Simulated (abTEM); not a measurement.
# Intensity of 110 against tilt in TiFe

TiFe (space group Pm3̄m, No. 221), a = 2.960 Å. A beam of 200 keV electrons is tilted in steps through the Bragg condition of 110 (1.0 on the axis, a tilt of 5.99 mrad), in a multislice simulation (abTEM) with the atoms at rest. It is also turned 55 mrad off the zone axis [001], so that at the Bragg condition 92 % or more of the intensity stays in the row of reflections through the direct beam and 110.

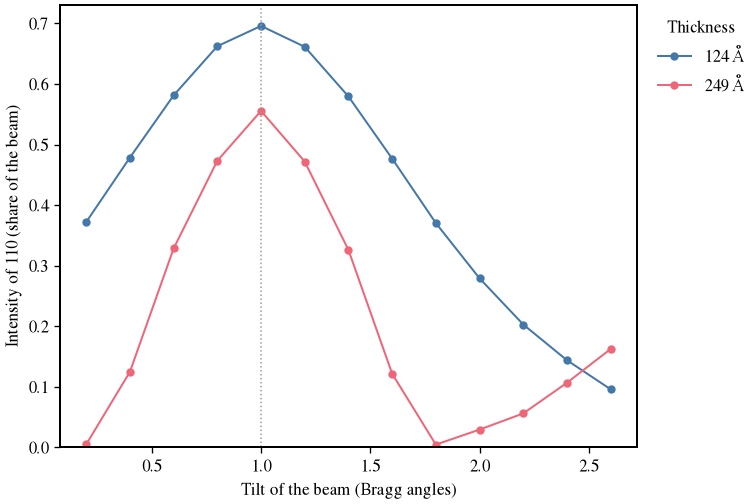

Behind 124 Å the curve is a single broad hump of 70 %. Behind 249 Å the highest value shown is 56 %, at the Bragg condition. The potential includes the change by bonding. With free atoms alone the curve for 249 Å would differ by up to 3 % of its highest value; such differences let electron diffraction measure bonding.

Cost of the run (abTEM, rocking curves, TiFe): 18 s of wall time on 1 thread of Arm Neoverse N1, shared host.
